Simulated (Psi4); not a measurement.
## Single-point calculation, with input and output: Si2PH7

- system: Si2PH7, SMILES [SiH3]P[SiH3]
- method: MP2/def2-SVP, RHF (Psi4 1.11)

The geometry comes from this level: PBE0-D4/def2-TZVP.

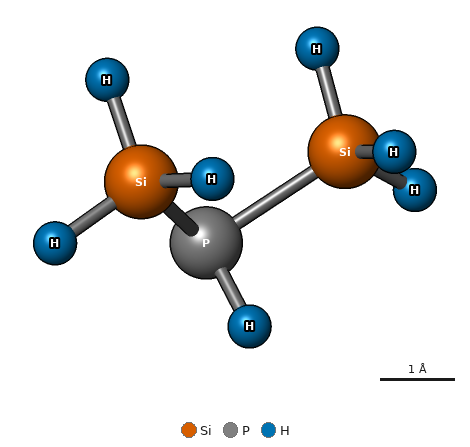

**Figure 1.** The structure as given in the input (ball-and-stick view, seen at a tilt). Bond lengths as drawn: H–P 1.42 Å, H–Si 1.49 Å and P–Si 2.25 Å.

The input (run.py)
```python
import psi4

psi4.set_memory(1600000000)
psi4.set_num_threads(1)
psi4.set_output_file('psi4.out', False)

geom = psi4.geometry("""
Si    -1.293600     0.739000    -0.772200
P     -0.480900    -1.286900    -0.226900
Si     1.218600    -0.517700     1.031000
H     -2.304600     0.574000    -1.848800
H     -0.250300     1.695000    -1.230100
H     -1.956000     1.292600     0.437500
H      0.301300    -1.417200    -1.407700
H      2.134200    -1.647000     1.338800
H      0.636600    -0.003100     2.298000
H      1.994800     0.571500     0.380300
units angstrom
symmetry c1
""")

psi4.set_options({
    'basis': 'def2-SVP',
    'scf_type': 'df',
    'num_frozen_docc': 15,
    'diis': False,
    'scf_initial_accelerator': 'none',
    'maxiter': 80,
})

energy_value = psi4.energy('mp2', molecule=geom)
print(f'mp2 energy: {energy_value:.10f} Eh')
for k, v in sorted(psi4.core.scalar_variables().items()):
    print(f'{k:45s} {v:18.10f}')
```

Hardware: 1 thread of Intel Xeon @ 2.60GHz (Ice Lake), 24 GiB of memory available, shared host.

Command:
```bash
python run.py
```

Output
```
Psi4 1.11 release

   => Loading Basis Set <=

    Name: DEF2-SVP
    Role: ORBITAL
    Keyword: BASIS

         ---------------------------------------------------------
                                   SCF
                              RHF Reference
                        1 Threads,   1525 MiB Core
         ---------------------------------------------------------

  ==> Geometry <==

    Molecular point group: c1
    Full point group: C1

    Geometry (in Angstrom), charge = 0, multiplicity = 1:

       Center              X                  Y                   Z               Mass
    ------------   -----------------  -----------------  -----------------  -----------------
         SI          -1.118745956961     1.085817105338    -0.774117716586    27.976926534650
         P           -0.306045956961    -0.940082894662    -0.228817716586    30.973761998420
         SI           1.393454043039    -0.170882894662     1.029082283414    27.976926534650
         H           -2.129745956961     0.920817105338    -1.850717716586     1.007825032230
         H           -0.075445956961     2.041817105338    -1.232017716586     1.007825032230
         H           -1.781145956961     1.639417105338     0.435582283414     1.007825032230
         H            0.476154043039    -1.070382894662    -1.409617716586     1.007825032230
         H            2.309054043039    -1.300182894662     1.336882283414     1.007825032230
         H            0.811454043039     0.343717105338     2.296082283414     1.007825032230
         H            2.169654043039     0.918317105338     0.378382283414     1.007825032230

  Running in c1 symmetry.

  Rotational constants: A =      0.27021  B =      0.08795  C =      0.07071 [cm^-1]
  Rotational constants: A =   8100.72261  B =   2636.61678  C =   2119.72464 [MHz]
  Nuclear repulsion =  200.890499752678608

  Charge       = 0
  Multiplicity = 1
  Electrons    = 50
  Nalpha       = 25
  Nbeta        = 25

  ==> Algorithm <==

  SCF Algorithm Type is DF.
  DIIS disabled.
  MOM disabled.
  Fractional occupation disabled.
  Guess Type is SAD.
  Energy threshold   = 1.00e-08
  Density threshold  = 1.00e-08
  Integral threshold = 1.00e-12

  ==> Primary Basis <==

  Basis Set: DEF2-SVP
    Blend: DEF2-SVP
    Number of shells: 45
    Number of basis functions: 89
    Number of Cartesian functions: 92
    Spherical Harmonics?: true
    Max angular momentum: 2

   => Loading Basis Set <=

    Name: (DEF2-SVP AUX)
    Role: JKFIT
    Keyword: DF_BASIS_SCF

  ==> Integral Setup <==

  DFHelper Memory: AOs need 0.033 GiB; user supplied 1.118 GiB.
  SCF_SUBTYPE=INCORE selected. In-core MEM_DF algorithm will be used.
  Using in-core AOs.

  ==> MemDFJK: Density-Fitted J/K Matrices <==

    J tasked:                   Yes
    K tasked:                   Yes
    wK tasked:                   No
    Memory [MiB]:              1144
    Algorithm:                 Core
    Schwarz Cutoff:           1E-12
    Mask sparsity (%):       3.3077
    Fitting Condition:        1E-10

   => Auxiliary Basis Set <=

  Basis Set: (DEF2-SVP AUX)
    Blend: DEF2-UNIVERSAL-JKFIT
    Number of shells: 156
    Number of basis functions: 510
    Number of Cartesian functions: 605
    Spherical Harmonics?: true
    Max angular momentum: 4

  Minimum eigenvalue in the overlap matrix is 6.8920048330E-03.
  Reciprocal condition number of the overlap matrix is 1.4373334662E-03.
    Using symmetric orthogonalization.

  ==> Pre-Iterations <==

  SCF Guess: Superposition of Atomic Densities via on-the-fly atomic UHF (no occupation information).

   -------------------------
    Irrep   Nso     Nmo
   -------------------------
     A         89      89
   -------------------------
    Total      89      89
   -------------------------

  ==> Iterations <==

                           Total Energy        Delta E     RMS |[F,P]|

   @DF-RHF iter SAD:  -921.70307380570034   -9.21703e+02   0.00000e+00
   @DF-RHF iter   1:  -922.33886400529218   -6.35790e-01   2.08252e-03
   @DF-RHF iter   2:  -922.38252739948246   -4.36634e-02   6.53341e-04
   @DF-RHF iter   3:  -922.38733592600067   -4.80853e-03   2.29505e-04
   @DF-RHF iter   4:  -922.38797744186513   -6.41516e-04   8.54152e-05
   @DF-RHF iter   5:  -922.38807051819344   -9.30763e-05   3.26717e-05
   @DF-RHF iter   6:  -922.38808491854911   -1.44004e-05   1.30398e-05
   @DF-RHF iter   7:  -922.38808727795947   -2.35941e-06   5.29652e-06
   @DF-RHF iter   8:  -922.38808768585170   -4.07892e-07   2.23916e-06
   @DF-RHF iter   9:  -922.38808775993436   -7.40827e-08   9.58552e-07
   @DF-RHF iter  10:  -922.38808777400004   -1.40657e-08   4.23706e-07
   @DF-RHF iter  11:  -922.38808777677707   -2.77703e-09   1.89064e-07
   @DF-RHF iter  12:  -922.38808777734312   -5.66047e-10   8.62793e-08
   @DF-RHF iter  13:  -922.38808777746135   -1.18234e-10   3.96648e-08
   @DF-RHF iter  14:  -922.38808777748773   -2.63753e-11   1.85015e-08
   @DF-RHF iter  15:  -922.38808777749387   -6.13909e-12   8.67966e-09
  Energy and wave function converged.

  ==> Post-Iterations <==

    Orbital Energies [Eh]
    ---------------------

    Doubly Occupied:

       1A    -79.903788     2A    -68.768678     3A    -68.768663
       4A     -7.478182     5A     -6.140878     6A     -6.140865
       7A     -5.376621     8A     -5.376371     9A     -5.375341
      10A     -4.251190    11A     -4.251165    12A     -4.250684
      13A     -4.250673    14A     -4.250543    15A     -4.250532
      16A     -0.866850    17A     -0.720580    18A     -0.686405
      19A     -0.527541    20A     -0.508514    21A     -0.490488
      22A     -0.485468    23A     -0.465075    24A     -0.415979
      25A     -0.365895

    Virtual:

      26A      0.134358    27A      0.139993    28A      0.154795
      29A      0.155196    30A      0.179136    31A      0.193328
      32A      0.217659    33A      0.224684    34A      0.257128
      35A      0.362786    36A      0.403310    37A      0.419105
      38A      0.427820    39A      0.434344    40A      0.484594
      41A      0.493895    42A      0.526769    43A      0.550055
      44A      0.550717    45A      0.568608    46A      0.579569
      47A      0.653467    48A      0.670416    49A      0.712969
      50A      0.722399    51A      0.749784    52A      0.752804
      53A      0.771405    54A      0.793289    55A      0.839312
      56A      0.853160    57A      0.883081    58A      0.940400
      59A      0.953955    60A      1.013743    61A      1.046383
      62A      1.073648    63A      1.145439    64A      1.160170
      65A      1.169108    66A      1.190240    67A      1.283232
      68A      1.341228    69A      1.628631    70A      1.629474
      71A      1.757231    72A      1.760150    73A      1.779109
      74A      1.784616    75A      1.857798    76A      1.863028
      77A      1.932215    78A      1.933422    79A      1.995911
      80A      1.998813    81A      2.005803    82A      2.032136
      83A      2.254757    84A      2.283007    85A      2.432287
      86A      2.464046    87A      2.479152    88A      2.482014
      89A      2.490168

    Final Occupation by Irrep:
              A
    DOCC [    25 ]
    NA   [    25 ]
    NB   [    25 ]

  @DF-RHF Final Energy:  -922.38808777749387

   => Energetics <=

    Nuclear Repulsion Energy =            200.8904997526786076
    One-Electron Energy =               -1677.8232381134012030
    Two-Electron Energy =                 554.5446505832287585
    Total Energy =                       -922.3880877774938654

Computation Completed

Properties will be evaluated at   0.000000,   0.000000,   0.000000 [a0]

Properties computed using the SCF density matrix

 Multipole Moments:

 ------------------------------------------------------------------------------------
     Multipole            Electronic (a.u.)      Nuclear  (a.u.)        Total (a.u.)
 ------------------------------------------------------------------------------------

 L = 1.  Multiply by 2.5417464519 to convert [e a0] to [Debye]
 Dipole X            :         -1.7370540            1.9562486            0.2191945
 Dipole Y            :         -3.9379061            4.1599586            0.2220525
 Dipole Z            :         -0.3240030            0.1735036           -0.1504994
 Magnitude           :                                                    0.3464154

 ------------------------------------------------------------------------------------

	total time  =          1 seconds =       0.02 minutes

  //>>>>>>>>>>>>>>>>>>>>>>>>>>>>>>>>>>>//
  //               DFMP2               //
  //<<<<<<<<<<<<<<<<<<<<<<<<<<<<<<<<<<<//

   => Loading Basis Set <=

    Name: (DEF2-SVP AUX)
    Role: RIFIT
    Keyword: DF_BASIS_MP2

	 --------------------------------------------------------
	                          DF-MP2
	      2nd-Order Density-Fitted Moller-Plesset Theory
	              RMP2 Wavefunction,   1 Threads

	 --------------------------------------------------------

   => Auxiliary Basis Set <=

  Basis Set: (DEF2-SVP AUX)
    Blend: DEF2-SVP-RI
    Number of shells: 102
    Number of basis functions: 284
    Number of Cartesian functions: 324
    Spherical Harmonics?: true
    Max angular momentum: 3

	 --------------------------------------------------------
	                 NBF =    89, NAUX =   284
	 --------------------------------------------------------
	   CLASS    FOCC     OCC    AOCC    AVIR     VIR    FVIR
	   PAIRS      15      25      10      64      64       0
	 --------------------------------------------------------

	-----------------------------------------------------------
	 ==================> DF-MP2 Energies <====================
	-----------------------------------------------------------
	 Reference Energy          =    -922.3880877774938654 [Eh]
	 Singles Energy            =      -0.0000000000000000 [Eh]
	 Same-Spin Energy          =      -0.0562574787527720 [Eh]
	 Opposite-Spin Energy      =      -0.2736433765691624 [Eh]
	 Correlation Energy        =      -0.3299008553219344 [Eh]
	 Total Energy              =    -922.7179886328158318 [Eh]
	-----------------------------------------------------------
	 ================> DF-SCS-MP2 Energies <==================
	-----------------------------------------------------------
	 SCS Same-Spin Scale       =       0.3333333333333333 [-]
	 SCS Opposite-Spin Scale   =       1.2000000000000000 [-]
	 SCS Same-Spin Energy      =      -0.0187524929175907 [Eh]
	 SCS Opposite-Spin Energy  =      -0.3283720518829948 [Eh]
	 SCS Correlation Energy    =      -0.3471245448005855 [Eh]
	 SCS Total Energy          =    -922.7352123222945011 [Eh]
	-----------------------------------------------------------

	total time  =          0 seconds =       0.00 minutes
```

Standard output
```
mp2 energy: -922.7179886328 Eh
CURRENT CORRELATION ENERGY                         -0.3299008553
CURRENT ENERGY                                   -922.7179886328
CURRENT REFERENCE ENERGY                         -922.3880877775
CUSTOM SCS-MP2 CORRELATION ENERGY                  -0.3471245448
CUSTOM SCS-MP2 TOTAL ENERGY                      -922.7352123223
DD SOLVATION ENERGY                                 0.0000000000
HF KINETIC ENERGY                                 922.1739543700
HF POTENTIAL ENERGY                             -1844.5620421475
HF TOTAL ENERGY                                  -922.3880877775
HF VIRIAL RATIO                                     2.0002322050
MP2 CORRELATION ENERGY                             -0.3299008553
MP2 DOUBLES ENERGY                                 -0.3299008553
MP2 OPPOSITE-SPIN CORRELATION ENERGY               -0.2736433766
MP2 SAME-SPIN CORRELATION ENERGY                   -0.0562574788
MP2 SINGLES ENERGY                                 -0.0000000000
MP2 TOTAL ENERGY                                 -922.7179886328
NUCLEAR REPULSION ENERGY                          200.8904997527
ONE-ELECTRON ENERGY                             -1677.8232381134
PCM POLARIZATION ENERGY                             0.0000000000
PE ENERGY                                           0.0000000000
SCF ITERATION ENERGY                             -922.3880877775
SCF ITERATIONS                                     15.0000000000
SCF TOTAL ENERGY                                 -922.3880877775
SCS-MP2 CORRELATION ENERGY                         -0.3471245448
SCS-MP2 TOTAL ENERGY                             -922.7352123223
TWO-ELECTRON ENERGY                               554.5446505832
```

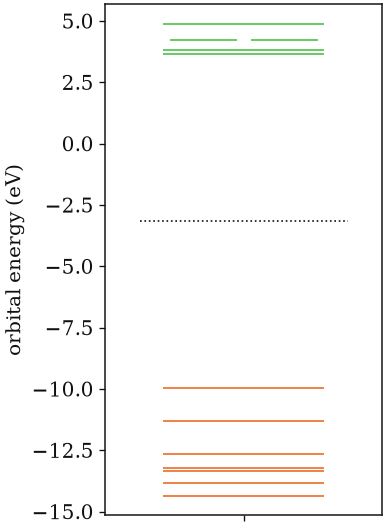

**Figure 2.** Orbital energies near the frontier (SCF reference); the dotted line parts filled from empty levels, and levels within 0.02 eV of each other stand side by side. Highest filled −9.96 eV, lowest empty 3.66 eV, 13.62 eV apart.

Summary

| quantity | value |
| --- | --- |
| outcome | converged |
| total energy | −922.717989 hartree |
| SCF energy | −922.388088 hartree |
| MP2 energy | −922.717989 hartree |
| correlation energy | −0.329901 hartree |
| basis functions | 89 |
| HOMO of the SCF reference | −9.96 eV |
| LUMO of the SCF reference | 3.66 eV |
| wall time | 2.6 s |
| peak memory | 0.2 GiB |
